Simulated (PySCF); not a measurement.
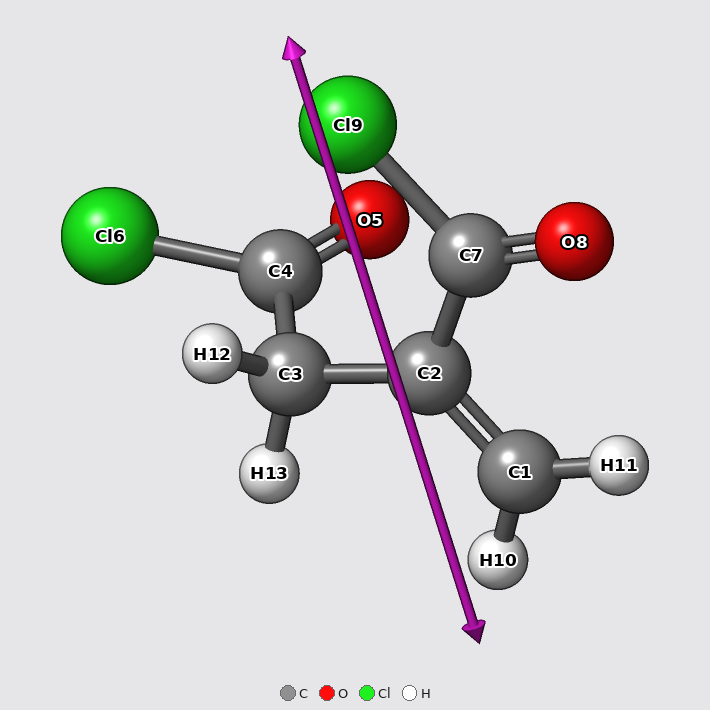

The double arrow shows the direction of the transition dipole to excited singlet state 5 (its length means nothing). Computed geometry: GFN2-xTB optimisation. No frequency run is at hand to confirm it as a minimum. Level of theory: TDDFT PBE0/def2-SVPD, vertical, gas phase, core orbitals frozen in the response (PySCF 2.14.0).

Where does the transition lie, and how strong is it?

5.79 eV (214 nm), oscillator strength 0.12, mainly HOMO−2 → LUMO (weight 0.69); transition dipole 2.35 D.

The TDDFT PBE0/def2-SVPD run behind this (13 atoms in its input) took 51 s of wall time on one thread of Arm Neoverse V2, with a peak memory of 0.88 GiB. The host was shared with other jobs.
